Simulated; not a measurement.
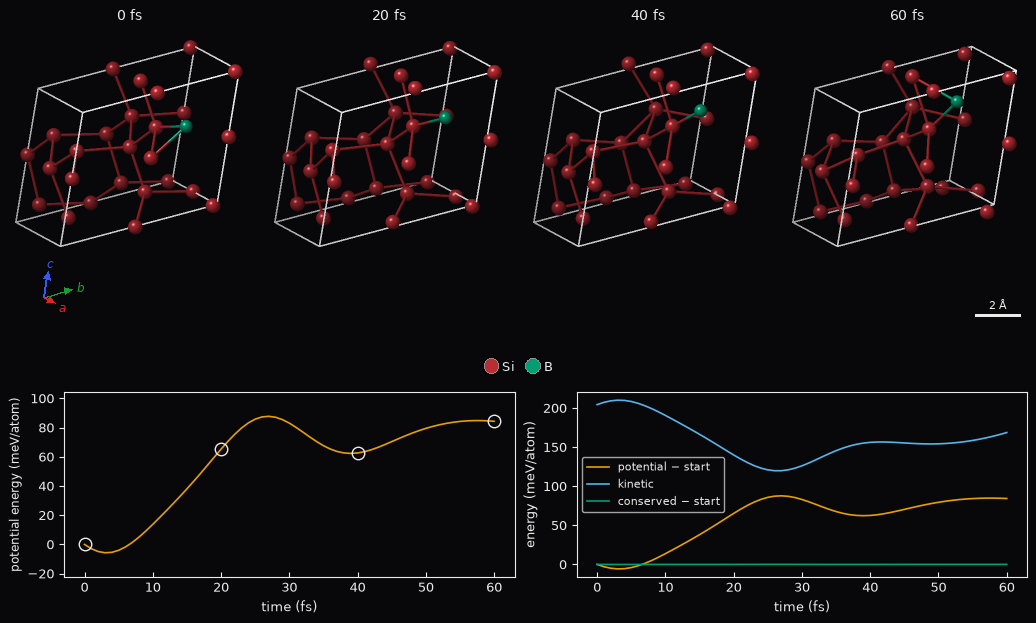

First-principles dynamics of Si with an interstitial B (17 atoms in the cell), 60 fs long. It starts from the last geometry of an earlier run, with fresh velocities. Frames and the history of the run. Style: ball-and-stick. Shown: the reduced simulation cell, slightly off an axis. Bonds to atoms that aren't drawn are left out. Lengths and directions refer to the drawn axes.

Computed with an electronic-structure code, DFT PBE, scalar-relativistic, plane waves, PAW. Run with plane-wave cutoff 420 eV; k-point mesh 2 × 2 × 2; Fermi-Dirac smearing 0.02 eV; spin collinear; Nosé-Hoover thermostat (NVT); set temperature 1680 K; time step 1 fs; thermostat time 50.0 fs.

What do the frames and curves show?

Over the second half the temperature averages 1256 K (spread ±79 K). The potential energy in the second half lies on average 74.8 meV per atom above the first frame. Root-mean-square distances from the starting positions over the second half, with the common drift of all atoms taken out: B 0.86 Å, Si 0.33 Å. The run lasts only 60 fs, too short to tell vibration from diffusion. Bond changes: one B–Si bond breaks at about 27 fs.

Limits of the set-up: the k-point mesh is coarse for a cell with partly filled bands; the periodic images lie only 7.7 Å apart, so the values are limited by the cell's size.

PAW datasets: the set soft_1.

Time and hardware: the PBE dynamics run behind this (17 atoms in its input) needed 22 min of wall time on one thread of Arm Neoverse V1, with a peak memory of 0.72 GiB. Command: `dft run input.yaml --threads 1 --pin off --max-ram 3072MiB --backend cpu --events-out ev --progress --plain --runs-dir out`. The host was shared, so the time is rough. The program was a development build.
